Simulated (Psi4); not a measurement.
# C3H3 (cyclopropenyl radical) at UMP3/def2-SVPD

Aim: the vertical electron affinity of C3H3 (cyclopropenyl radical) at UMP3/def2-SVPD, from 2 runs. 

Program for the calculation: Psi4 1.11.

3 further runs of the same task are left out: 3 set aside as unsound or not needed.

## Step 1: The system as given

C3H3: 6 atoms, total charge 0, spin state doublet. As SMILES, `[CH]1C=C1`. Geometry: relaxed at PBE0-D4/def2-TZVP.

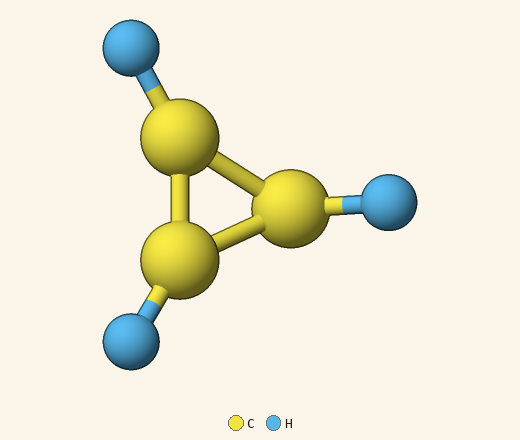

Viewed from a chosen angle; carbon yellow, hydrogen blue.

## Step 2: A single-point energy at UMP3/def2-SVPD

File job.inp:

```
memory 1.6 GB

molecule {
  0 2
  C     -0.672510    -0.511460    -0.389220
  C      0.569550     0.236690    -0.449260
  C      0.154530    -0.120620     0.737460
  H     -1.684210    -0.200530    -0.649440
  H      1.315420     0.727680    -1.051860
  H      0.317210    -0.131770     1.802310
  symmetry c1
}

set reference uhf
set puream true
set e_convergence 1e-09
set d_convergence 1e-08
set scf_type pk
set num_frozen_docc 3
set maxiter 100
set mp_type conv

e = energy("mp3/def2-SVPD")
```

On the command line:

```bash
$ psi4 -n 1 job.inp job.out
```

job.out:

```text
[...]
  Running in c1 symmetry.
[...]
  Nuclear repulsion =   58.270541790479662
[...]
  Multiplicity = 2
[...]
  Nalpha       = 11
  Nbeta        = 10
[...]
    Number of basis functions: 84
[...]
   @UHF iter   1:  -115.06400867105636   -4.69701e-01   3.12698e-03 ADIIS/DIIS
[...]
   @UHF iter  18:  -115.11372595871201   -4.50342e-11   6.76395e-09 DIIS
[...]
   @S^2 Observed:                7.612526165E-01
[...]
    Orbital Energies [Eh]
    ---------------------
    Alpha Occupied:
       1A    -11.265892     2A    -11.263823     3A    -11.254257
       4A     -1.183243     5A     -0.806534     6A     -0.775048
       7A     -0.694130     8A     -0.558476     9A     -0.483764
      10A     -0.457866    11A     -0.285626
    Alpha Virtual:
      12A      0.106123    13A      0.120189    14A      0.128473
      15A      0.137385    16A      0.218183    17A      0.237505
      18A      0.255661    19A      0.258517    20A      0.269900
      21A      0.303121    22A      0.320771    23A      0.338066
      24A      0.350212    25A      0.353112    26A      0.376593
[...]
  @UHF Final Energy:  -115.11372595871201
   => Energetics <=
    Nuclear Repulsion Energy =             58.2705417904796619
    One-Electron Energy =                -269.2253928905203111
    Two-Electron Energy =                  95.8411251413286465
    Total Energy =                       -115.1137259587120099
  UHF NO Occupations:
  HONO-2 :    9  A 1.9981306
  HONO-1 :   10  A 1.9971340
[...]
 Multipole Moments:
 ------------------------------------------------------------------------------------
     Multipole            Electronic (a.u.)      Nuclear  (a.u.)        Total (a.u.)
 ------------------------------------------------------------------------------------
 L = 1.  Multiply by 2.5417464519 to convert [e a0] to [Debye]
 Dipole X            :          0.3471958           -0.0892078            0.2579880
 Dipole Y            :         -0.2797900            0.6838863            0.4040963
 Dipole Z            :          0.0371097            0.1747228            0.2118325
 Magnitude           :                                                    0.5241418
[...]
	SCS-MP2 Total Energy (a.u.)        :  -115.49024803221690
	SOS-MP2 Total Energy (a.u.)        :  -115.48718308730365
[...]
	SOS-PI-MP2 Total Energy (a.u.)     :  -115.51591055873378
[...]
	MP2 Total Energy (a.u.)            :  -115.49637792204339
[...]
	SCS-MP3 Total Energy (a.u.)        :  -115.49591478978672
[...]
	MP3 Total Energy (a.u.)            :  -115.51904495232272
[...]
```

Wall time 13 s (1 thread of Intel Xeon 6975P-C (Granite Rapids), shared host); peak memory 0.68 GiB.

## Step 3: The singlet anion

File run.py:

```python
import numpy as np
from ase.calculators.psi4 import Psi4
from ase import Atoms

atoms = Atoms(['C', 'C', 'C', 'H', 'H', 'H'], positions=[
    [-0.672510, -0.511460, -0.389220],
    [0.569550, 0.236690, -0.449260],
    [0.154530, -0.120620, 0.737460],
    [-1.684210, -0.200530, -0.649440],
    [1.315420, 0.727680, -1.051860],
    [0.317210, -0.131770, 1.802310],
])
calc = Psi4(atoms=atoms, method='mp3', basis='def2-SVPD', memory='1600MB', num_threads=1, charge=-1, multiplicity=1, label='calc', reference='rhf')
calc.psi4.set_options({'puream': True, 'e_convergence': 1e-09, 'd_convergence': 1e-08, 'scf_type': 'pk', 'num_frozen_docc': 3, 'mp_type': 'conv'})
atoms.calc = calc

print(f'energy: {atoms.get_potential_energy():.6f} eV')
```

On the command line:

```bash
$ python run.py
```

calc.dat:

```text
[...]
  Running in c1 symmetry.
[...]
  Nuclear repulsion =   58.270541790479662
[...]
  Multiplicity = 1
[...]
  Nalpha       = 11
  Nbeta        = 11
[...]
    Number of basis functions: 84
[...]
   @RHF iter   1:  -114.84129872131571   -2.46991e-01   6.03336e-03 ADIIS/DIIS
[...]
   @RHF iter  15:  -115.01131584587613   -8.79652e-12   4.81861e-09 DIIS
[...]
    Orbital Energies [Eh]
    ---------------------
    Doubly Occupied:
       1A    -11.023334     2A    -11.021347     3A    -10.940207
       4A     -0.917155     5A     -0.545053     6A     -0.536279
       7A     -0.433766     8A     -0.277515     9A     -0.212038
      10A     -0.188309    11A      0.048831
[...]
  @RHF Final Energy:  -115.01131584587613
   => Energetics <=
    Nuclear Repulsion Energy =             58.2705417904796619
    One-Electron Energy =                -274.4713725103681554
    Two-Electron Energy =                 101.1895148740123744
    Total Energy =                       -115.0113158458761262
[...]
 Multipole Moments:
 ------------------------------------------------------------------------------------
     Multipole            Electronic (a.u.)      Nuclear  (a.u.)        Total (a.u.)
 ------------------------------------------------------------------------------------
 L = 1.  Multiply by 2.5417464519 to convert [e a0] to [Debye]
 Dipole X            :          1.0249251           -0.0892078            0.9357173
 Dipole Y            :          0.4949818            0.6838863            1.1788681
 Dipole Z            :          0.5074418            0.1747228            0.6821646
 Magnitude           :                                                    1.6524665
[...]
	SCS-MP2 Total Energy (a.u.)        :  -115.43313750259063
	SOS-MP2 Total Energy (a.u.)        :  -115.42926560300937
[...]
	SOS-PI-MP2 Total Energy (a.u.)     :  -115.46141558432731
[...]
	MP2 Total Energy (a.u.)            :  -115.44088130175315
[...]
	SCS-MP3 Total Energy (a.u.)        :  -115.43747807801961
[...]
	MP3 Total Energy (a.u.)            :  -115.45824360346910
[...]
```

Standard output:

```text
energy: -3141.778836 eV
```

It took 7.2 s on 1 thread of Intel Xeon 6975P-C (Granite Rapids), shared host; peak memory 0.66 GiB.

## Step 4: Summary of results

At UMP3/def2-SVPD, 3 core orbitals frozen:

```
                                                                quantity          value
                                              doublet C3H3: total energy  -115.51904 Eh
doublet C3H3: HOMO energy (Hartree–Fock orbitals) (highest over α and β)       -7.77 eV
 doublet C3H3: LUMO energy (Hartree–Fock orbitals) (lowest over α and β)        2.89 eV
               doublet C3H3: correlation energy (3 core orbitals frozen)     -405.3 mEh
                         doublet C3H3: ⟨S²⟩ of the reference determinant          0.761
                                             singlet anion: total energy  -115.45824 Eh
                      singlet anion: HOMO energy (Hartree–Fock orbitals)        1.33 eV
                      singlet anion: LUMO energy (Hartree–Fock orbitals)        7.03 eV
    singlet anion: HOMO–LUMO gap (to an unbound level, set by the basis)        5.71 eV
              singlet anion: correlation energy (3 core orbitals frozen)     -446.9 mEh
                       vertical electron affinity (to the singlet anion)      -1.654 eV
```

What this shows: The anion lies 1.65 eV (38 kcal/mol) above the neutral: the electron isn't bound at this level, and such a value depends on the basis. The HOMO (singlet anion) lies at positive energy, 1.33 eV: the electron is unbound at this level or held by a compact basis; values depend on the basis.
